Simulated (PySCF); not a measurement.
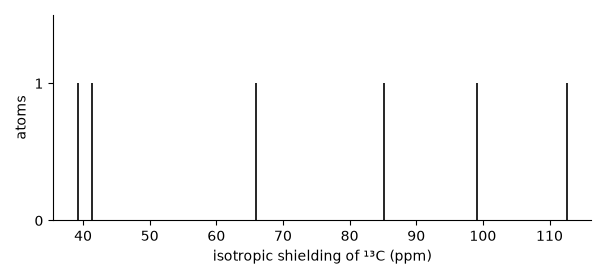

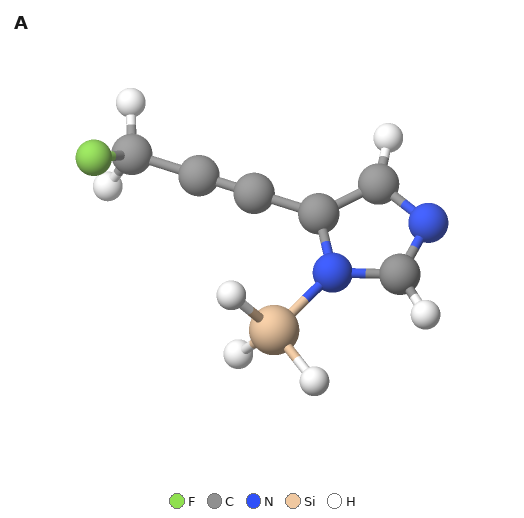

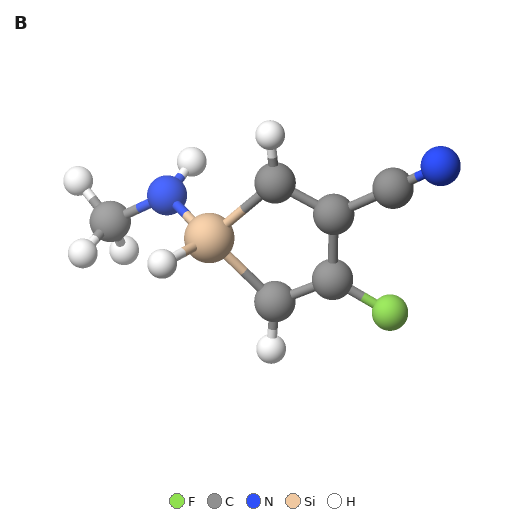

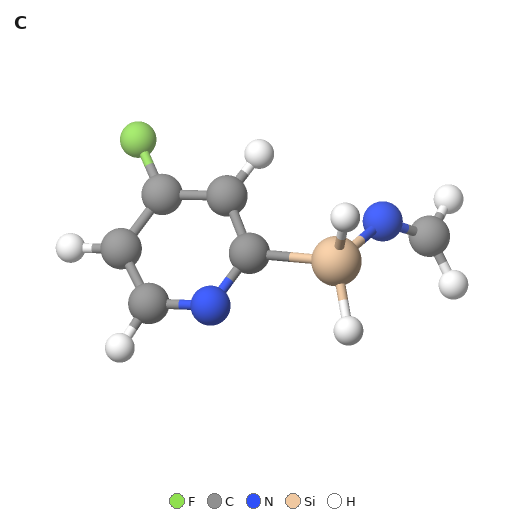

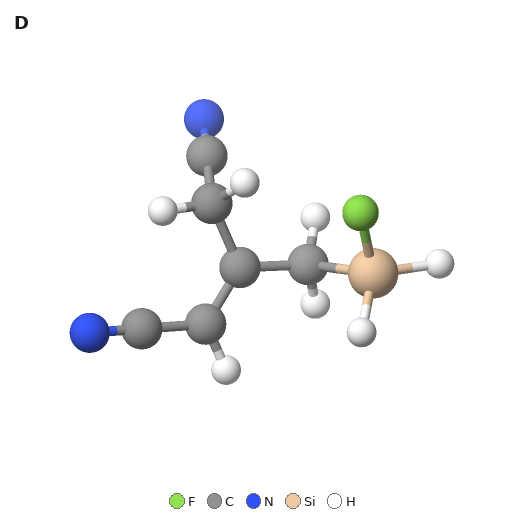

The sticks are computed shieldings of one of the molecules, for one fixed geometry (GFN2-xTB) with near-equal lines merged to their mean. Low shielding means a high chemical shift. Method: GIAO PBE0/pcSseg-1 NMR shielding, non-relativistic, gas phase (PySCF 2.14.0).

### Match the spectrum to a structure.

A, `FCC#Cc1cncn1[SiH3]`. Its 6 C atoms give lines at 39.2, 41.3, 66.0, 85.2, 99.0, 112.6 ppm.

The geometry is semi-empirical. Around Si such bond lengths and angles can be off by a tenth of an ångström or more and by several degrees, and values that hang on the shape move with them.

Timing: 4 timed runs behind this (PBE0/pcSseg-1 NMR shielding; inputs of 17 atoms) took 72 to 88 s of wall time each, on one thread of Arm Neoverse N1. The hosts were shared with other jobs, which can slow a run.
